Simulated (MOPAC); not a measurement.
# Excited-state calculation, with input and output: CH8B2GeO (part 1 of 2)

- system: CH8B2GeO, SMILES BCB[O][GeH3]
- method: AM1, closed shell, in an applied electric field, COSMO solvent water (MOPAC 23.2.5)

The geometry comes from this level: GFN2-xTB.

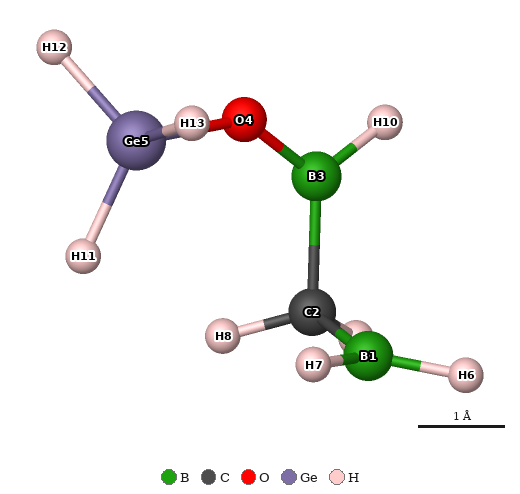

Figure 1. The structure as given in the input (ball-and-stick view, seen at a tilt; atoms are numbered from 1 in the order of the input). Sticks mark near contacts.

## Input (input.mop)
```
AM1 ROOT=2 C.I.=(6,4) EPS=78.4 N**2=1.776 SINGLET FIELD=(0,0,1.0) CISDT MECI 1SCF AUX(PRECISION=6) THREADS=1
job CH8B2GeO

B
C 1 r2
B 2 r3 1 a3
O 3 r4 2 a4 1 d4
Ge 4 r5 3 a5 2 d5
H 1 r6 2 a6 3 d6
H 1 r7 6 a7 2 d7
H 2 r8 1 a8 6 d8
H 2 r9 8 a9 3 d9
H 3 r10 4 a10 5 d10
H 5 r11 4 a11 3 d11
H 5 r12 11 a12 4 d12
H 5 r13 12 a13 11 d13

r2 1.553264
r3 1.603539
a3 104.044360
r4 1.325916
a4 122.205530
d4 -77.477260
r5 1.741849
a5 141.647800
d5 6.568480
r6 1.170034
a6 120.955080
d6 -92.366270
r7 1.175509
a7 119.274260
d7 -176.127150
r8 1.091420
a8 112.195530
d8 152.306560
r9 1.086776
a9 109.332950
d9 -118.823130
r10 1.178099
a10 116.873520
d10 -173.315550
r11 1.502302
a11 112.110070
d11 -22.194990
r12 1.498889
a12 112.115180
d12 114.624030
r13 1.497162
a13 112.506650
d13 -127.525300
```

Command:
```bash
mopac input.mop
```

## Log
```
MOPAC v23.2.5
AM1 CALCULATION RESULTS

 *  AM1        - The AM1 Hamiltonian to be used
 *  CISDT      - C.I. USES 1, 2 AND 3 ELECTRON EXCITATIONS
 *  SINGLET    - SPIN STATE DEFINED AS A SINGLET
 *  FIELD      - AN EXTERNAL ELECTRIC FIELD IS TO BE USED
 *  C.I.=(N,M) - 4 DOUBLY FILLED LEVELS USED IN A C.I. INVOLVING 6 M.O.'S
 *  ROOT       - IN A C.I. CALCULATION, ROOT "2" TO BE OPTIMIZED.
 *  EPS=78.4   - USE COSMO IMPLICIT SOLVATION MODEL
 *  N**2=1.776 - USED IN COSMO-CI
 *  1SCF       - DO 1 SCF AND THEN STOP
 *  THREADS=1  - MULTI-THREADING NOT USED
 *  AUX        - OUTPUT AUXILIARY INFORMATION
 *  MECI       - M.E.C.I. WORKING TO BE PRINTED
AM1 ROOT=2 C.I.=(6,4) EPS=78.4 N**2=1.776 SINGLET FIELD=(0,0,1.0) CISDT MECI 1SCF AUX(PRECISION=6) THREADS=1 SYMMETRY
 job CH8B2GeO

  ATOM    CHEMICAL      BOND LENGTH      BOND ANGLE     TWIST ANGLE
 NUMBER    SYMBOL       (ANGSTROMS)      (DEGREES)       (DEGREES)
   (I)                     NA:I           NB:NA:I       NC:NB:NA:I       NA    NB    NC
     1       B          0.00000000       0.0000000       0.0000000        0     0     0
     2       C          1.55326400  *    0.0000000       0.0000000        1     0     0
     3       B          1.60353900  *  104.0443600  *    0.0000000        2     1     0
     4       O          1.32591600  *  122.2055300  *  -77.4772600  *     3     2     1
     5      Ge          1.74184900  *  141.6478000  *    6.5684800  *     4     3     2
     6       H          1.17003400  *  120.9550800  *  -92.3662700  *     1     2     3
     7       H          1.17550900  *  119.2742600  * -176.1271500  *     1     6     2
     8       H          1.09142000  *  112.1955300  *  152.3065600  *     2     1     6
     9       H          1.08677600  *  109.3329500  * -118.8231300  *     2     8     3
    10       H          1.17809900  *  116.8735200  * -173.3155500  *     3     4     5
    11       H          1.50230200  *  112.1100700  *  -22.1949900  *     5     4     3
    12       H          1.49888900  *  112.1151800  *  114.6240300  *     5    11     4
    13       H          1.49716200  *  112.5066500  * -127.5253000  *     5    12    11

          CARTESIAN COORDINATES

    NO.       ATOM           X           Y           Z

     1         B          0.0000      0.0000      0.0000
     2         C          1.5533      0.0000      0.0000
     3         B          1.9424      1.5556      0.0000
     4         O          1.8779      2.3002     -1.0952
     5        Ge          1.3535      2.2453     -2.7554
     6         H         -0.6018     -0.0414      1.0025
     7         H         -0.5817      0.1113     -1.0154
     8         H          1.9656     -0.4323     -0.9134
     9         H          1.9976     -0.4900      0.8623
    10         H          2.2999      2.0902      0.9871
    11         H          1.2696      0.8384     -3.2756
    12         H          2.4114      3.0436     -3.4555
    13         H          0.0219      2.9296     -2.7602

           Empirical Formula: C H8 O B2 Ge  =    13 atoms

      MOLECULAR POINT GROUP   :   C1

 SINGLET STATE CALCULATION

      RHF CALCULATION, NO. OF DOUBLY OCCUPIED LEVELS = 14

          THE ELECTRIC FIELD IS   0.00000   0.00000   1.00000 VOLTS/ANGSTROM

 -------------------------------------------------------------------------------
 AM1 ROOT=2 C.I.=(6,4) EPS=78.4 N**2=1.776 SINGLET FIELD=(0,0,1.0) CISDT MECI 1SCF AUX(PRECISION=6) THREADS=1 SYMMETRY
 job CH8B2GeO

     1SCF WAS SPECIFIED, SO BFGS WAS NOT USED
     SCF FIELD WAS ACHIEVED

                              AM1 CALCULATION

          FINAL HEAT OF FORMATION =         55.08413 KCAL/MOL =     230.47200 KJ/MOL
          VAN DER WAALS AREA      =        143.45 SQUARE ANGSTROMS

          DIELECTRIC ENERGY       =         -0.34704 EV
          COSMO AREA              =        143.45 SQUARE ANGSTROMS
          COSMO VOLUME            =        139.95 CUBIC ANGSTROMS

          IONIZATION POTENTIAL    =          8.500306 EV          STATE:   2 SINGLET A
          HOMO LUMO ENERGIES (EV) =         -8.500  1.504
          NO. OF FILLED LEVELS    =         14
          MOLECULAR WEIGHT        =        130.2836         POINT GROUP:  C1

          MOLECULAR DIMENSIONS (Angstroms)

            Atom       Atom       Distance
            H    12    H     6     6.20250
            H     9    H    13     4.18712
            H    10    H    11     3.80368

          SCF CALCULATIONS        =          2

          WALL-CLOCK TIME         =      0.031 SECONDS
          COMPUTATION TIME        =      0.034 SECONDS

  ATOM    CHEMICAL      BOND LENGTH      BOND ANGLE     TWIST ANGLE
 NUMBER    SYMBOL       (ANGSTROMS)      (DEGREES)       (DEGREES)
   (I)                     NA:I           NB:NA:I       NC:NB:NA:I       NA    NB    NC
     1       B          0.00000000       0.0000000       0.0000000        0     0     0
     2       C          1.55326400  *    0.0000000       0.0000000        1     0     0
     3       B          1.60353900  *  104.0443600  *    0.0000000        2     1     0
     4       O          1.32591600  *  122.2055300  *  -77.4772600  *     3     2     1
     5      Ge          1.74184900  *  141.6478000  *    6.5684800  *     4     3     2
     6       H          1.17003400  *  120.9550800  *  -92.3662700  *     1     2     3
     7       H          1.17550900  *  119.2742600  * -176.1271500  *     1     6     2
     8       H          1.09142000  *  112.1955300  *  152.3065600  *     2     1     6
     9       H          1.08677600  *  109.3329500  * -118.8231300  *     2     8     3
    10       H          1.17809900  *  116.8735200  * -173.3155500  *     3     4     5
    11       H          1.50230200  *  112.1100700  *  -22.1949900  *     5     4     3
    12       H          1.49888900  *  112.1151800  *  114.6240300  *     5    11     4
    13       H          1.49716200  *  112.5066500  * -127.5253000  *     5    12    11

                             CARTESIAN COORDINATES

   1    B        0.000000000     0.000000000     0.000000000
   2    C        1.553264000     0.000000000     0.000000000
   3    B        1.942399705     1.555606225     0.000000000
   4    O        1.877896872     2.300173291    -1.095222583
   5   Ge        1.353519568     2.245281035    -2.755359090
   6    H       -0.601825587    -0.041427305     1.002531447
   7    H       -0.581666870     0.111276502    -1.015432224
   8    H        1.965568154    -0.432297906    -0.913411967
   9    H        1.997552669    -0.489963913     0.862336951
  10    H        2.299881007     2.090205518     0.987080528
  11    H        1.269574157     0.838437603    -3.275605208
  12    H        2.411408403     3.043635066    -3.455480713
  13    H        0.021903564     2.929583348    -2.760177489

           Empirical Formula: C H8 O B2 Ge  =    13 atoms

      MOLECULAR POINT GROUP   :   C1

                  EIGENVALUES
 -36.13889 -30.15558 -20.80894 -19.40975 -15.35250 -14.75094 -13.47711 -13.27334
 -12.24086 -11.66464 -11.11842 -10.22710  -8.71329  -8.50031   1.50388   2.17349
   2.65401   3.07111   3.60257   3.98343   4.04797   4.39594   5.11430   5.43373
   5.82335   6.29796   6.43714   8.07782

              NET ATOMIC CHARGES AND DIPOLE CONTRIBUTIONS

  ATOM NO.   TYPE          CHARGE      No. of ELECS.   s-Pop       p-Pop
    1          B           0.267949        2.7321     1.24078     1.49127
    2          C          -0.434882        4.4349     1.27006     3.16482
    3          B           0.012813        2.9872     1.38470     1.60249
    4          O          -0.456658        6.4567     1.85533     4.60133
    5         Ge           0.858291        3.1417     0.93573     2.20598
    6          H          -0.195385        1.1954     1.19538
    7          H           0.008724        0.9913     0.99128
    8          H           0.171127        0.8289     0.82887
    9          H           0.023788        0.9762     0.97621
   10          H          -0.246707        1.2467     1.24671
   11          H           0.095231        0.9048     0.90477
   12          H           0.064158        0.9358     0.93584
   13          H          -0.168451        1.1685     1.16845
 DIPOLE           X         Y         Z       TOTAL
 POINT-CHG.    -0.699     0.413   -12.092    12.119
 HYBRID         0.291    -0.573     0.259     0.693
 SUM           -0.408    -0.159   -11.833    11.841

          ATOMIC ORBITAL ELECTRON POPULATIONS

     Atom    s        px        py        pz
    1  B   1.24078   0.68278   0.10150   0.70698
    2  C   1.27006   1.07746   1.06187   1.02549
    3  B   1.38470   0.35481   0.60521   0.64247
    4  O   1.85533   1.68902   1.55102   1.36130
    5 Ge   0.93573   0.79163   0.66557   0.74879
    6  H   1.19538
    7  H   0.99128
    8  H   0.82887
    9  H   0.97621
   10  H   1.24671
   11  H   0.90477
   12  H   0.93584
   13  H   1.16845

          MULTI-ELECTRON CONFIGURATION INTERACTION CALCULATION

          COMPONENT OF SPIN  =  0.0

           NO OF CONFIGURATIONS CONSIDERED = 189

 CONFIGURATIONS CONSIDERED IN C.I.
 M.O. NUMBER :        11  12  13  14  15  16
          ENERGY

              1        1   1   1   1   0   0
         -0.0000       1   1   1   1   0   0

              2        1   1   1   1   0   0
          6.3312       1   1   1   0   1   0

              3        1   1   1   1   0   0
          5.5267       1   1   1   0   0   1

              4        1   1   1   1   0   0
          6.4505       1   1   0   1   1   0

              5        1   1   1   1   0   0
          5.7219       1   1   0   1   0   1

              6        1   1   1   1   0   0
         13.8846       1   1   0   0   1   1

              7        1   1   1   1   0   0
          6.1619       1   0   1   1   1   0

              8        1   1   1   1   0   0
          6.3376       1   0   1   1   0   1

              9        1   1   1   1   0   0
         11.0765       1   0   1   0   1   1

             10        1   1   1   1   0   0
         11.2846       1   0   0   1   1   1

             11        1   1   1   1   0   0
          6.2427       0   1   1   1   1   0

             12        1   1   1   1   0   0
          8.5894       0   1   1   1   0   1

             13        1   1   1   1   0   0
         11.7809       0   1   1   0   1   1

             14        1   1   1   1   0   0
         12.0377       0   1   0   1   1   1

             15        1   1   1   1   0   0
         12.0759       0   0   1   1   1   1

             16        1   1   1   0   1   0
          6.3312       1   1   1   1   0   0

             17        1   1   1   0   1   0
         19.7539       1   1   1   0   1   0

             18        1   1   1   0   1   0
         15.6025       1   1   1   0   0   1

             19        1   1   1   0   1   0
         18.8653       1   1   0   1   1   0

             20        1   1   1   0   1   0
         14.7898       1   1   0   1   0   1

             21        1   1   1   0   1   0
         30.0440       1   1   0   0   1   1

             22        1   1   1   0   1   0
         14.8121       1   0   1   1   1   0

             23        1   1   1   0   1   0
         11.6408       1   0   1   1   0   1

             24        1   1   1   0   1   0
         23.4714       1   0   1   0   1   1

             25        1   1   1   0   1   0
         22.6714       1   0   0   1   1   1

             26        1   1   1   0   1   0
         13.1900       0   1   1   1   1   0

             27        1   1   1   0   1   0
         12.1897       0   1   1   1   0   1

             28        1   1   1   0   1   0
         22.4727       0   1   1   0   1   1

             29        1   1   1   0   1   0
         21.7216       0   1   0   1   1   1

             30        1   1   1   0   1   0
         17.9953       0   0   1   1   1   1

             31        1   1   1   0   0   1
          5.5267       1   1   1   1   0   0

             32        1   1   1   0   0   1
         15.6025       1   1   1   0   1   0

             33        1   1   1   0   0   1
         14.5157       1   1   1   0   0   1

             34        1   1   1   0   0   1
         14.7957       1   1   0   1   1   0

             35        1   1   1   0   0   1
         13.7847       1   1   0   1   0   1

             36        1   1   1   0   0   1
         25.6920       1   1   0   0   1   1

             37        1   1   1   0   0   1
         11.6342       1   0   1   1   1   0

             38        1   1   1   0   0   1
         11.5275       1   0   1   1   0   1

             39        1   1   1   0   0   1
         20.0111       1   0   1   0   1   1

             40        1   1   1   0   0   1
         19.2929       1   0   0   1   1   1

             41        1   1   1   0   0   1
         12.3077       0   1   1   1   1   0

             42        1   1   1   0   0   1
         14.3720       0   1   1   1   0   1

             43        1   1   1   0   0   1
         21.3081       0   1   1   0   1   1

             44        1   1   1   0   0   1
         20.6388       0   1   0   1   1   1

             45        1   1   1   0   0   1
         17.8041       0   0   1   1   1   1

             46        1   1   0   1   1   0
          6.4505       1   1   1   1   0   0

             47        1   1   0   1   1   0
         18.8653       1   1   1   0   1   0

             48        1   1   0   1   1   0
         14.7957       1   1   1   0   0   1

             49        1   1   0   1   1   0
         19.7383       1   1   0   1   1   0

             50        1   1   0   1   1   0
         15.7446       1   1   0   1   0   1

             51        1   1   0   1   1   0
         29.9908       1   1   0   0   1   1

             52        1   1   0   1   1   0
         14.7914       1   0   1   1   1   0

             53        1   1   0   1   1   0
         11.7019       1   0   1   1   0   1

             54        1   1   0   1   1   0
         22.5245       1   0   1   0   1   1

             55        1   1   0   1   1   0
         23.4862       1   0   0   1   1   1

             56        1   1   0   1   1   0
         13.3243       0   1   1   1   1   0

             57        1   1   0   1   1   0
         12.4058       0   1   1   1   0   1

             58        1   1   0   1   1   0
         21.6808       0   1   1   0   1   1

             59        1   1   0   1   1   0
         22.6914       0   1   0   1   1   1

             60        1   1   0   1   1   0
         18.0713       0   0   1   1   1   1

             61        1   1   0   1   0   1
          5.7219       1   1   1   1   0   0

             62        1   1   0   1   0   1
         14.7898       1   1   1   0   1   0

             63        1   1   0   1   0   1
         13.7847       1   1   1   0   0   1

             64        1   1   0   1   0   1
         15.7446       1   1   0   1   1   0

             65        1   1   0   1   0   1
         14.8154       1   1   0   1   0   1

             66        1   1   0   1   0   1
         25.7147       1   1   0   0   1   1

             67        1   1   0   1   0   1
         11.6893       1   0   1   1   1   0

             68        1   1   0   1   0   1
         11.6644       1   0   1   1   0   1

             69        1   1   0   1   0   1
         19.1400       1   0   1   0   1   1

             70        1   1   0   1   0   1
         20.1835       1   0   0   1   1   1

             71        1   1   0   1   0   1
         12.5179       0   1   1   1   1   0

             72        1   1   0   1   0   1
         14.6639       0   1   1   1   0   1

             73        1   1   0   1   0   1
         20.5921       0   1   1   0   1   1

             74        1   1   0   1   0   1
         21.6844       0   1   0   1   1   1

             75        1   1   0   1   0   1
         17.9560       0   0   1   1   1   1

             76        1   1   0   0   1   1
         13.8846       1   1   1   1   0   0

             77        1   1   0   0   1   1
         30.0440       1   1   1   0   1   0

             78        1   1   0   0   1   1
         25.6920       1   1   1   0   0   1

             79        1   1   0   0   1   1
         29.9908       1   1   0   1   1   0

             80        1   1   0   0   1   1
         25.7147       1   1   0   1   0   1

             81        1   1   0   0   1   1
         22.1710       1   0   1   1   1   0

             82        1   1   0   0   1   1
         18.7992       1   0   1   1   0   1

             83        1   1   0   0   1   1
         21.2966       0   1   1   1   1   0

             84        1   1   0   0   1   1
         20.0957       0   1   1   1   0   1

             85        1   0   1   1   1   0
          6.1619       1   1   1   1   0   0

             86        1   0   1   1   1   0
         14.8121       1   1   1   0   1   0

             87        1   0   1   1   1   0
         11.6342       1   1   1   0   0   1

             88        1   0   1   1   1   0
         14.7914       1   1   0   1   1   0

             89        1   0   1   1   1   0
         11.6893       1   1   0   1   0   1

             90        1   0   1   1   1   0
         22.1710       1   1   0   0   1   1

             91        1   0   1   1   1   0
         14.7639       1   0   1   1   1   0

             92        1   0   1   1   1   0
         12.5661       1   0   1   1   0   1

             93        1   0   1   1   1   0
         19.6241       1   0   1   0   1   1

             94        1   0   1   1   1   0
         19.6920       1   0   0   1   1   1

             95        1   0   1   1   1   0
         12.5249       0   1   1   1   1   0

             96        1   0   1   1   1   0
         12.4981       0   1   1   1   0   1

             97        1   0   1   1   1   0
         18.0086       0   1   1   0   1   1

             98        1   0   1   1   1   0
         18.1254       0   1   0   1   1   1

             99        1   0   1   1   1   0
         18.4247       0   0   1   1   1   1

            100        1   0   1   1   0   1
          6.3376       1   1   1   1   0   0

            101        1   0   1   1   0   1
         11.6408       1   1   1   0   1   0

            102        1   0   1   1   0   1
         11.5275       1   1   1   0   0   1

            103        1   0   1   1   0   1
         11.7019       1   1   0   1   1   0

            104        1   0   1   1   0   1
         11.6644       1   1   0   1   0   1

            105        1   0   1   1   0   1
         18.7992       1   1   0   0   1   1

            106        1   0   1   1   0   1
         12.5661       1   0   1   1   1   0

            107        1   0   1   1   0   1
         13.4329       1   0   1   1   0   1

            108        1   0   1   1   0   1
         17.1439       1   0   1   0   1   1

            109        1   0   1   1   0   1
         17.2937       1   0   0   1   1   1
```
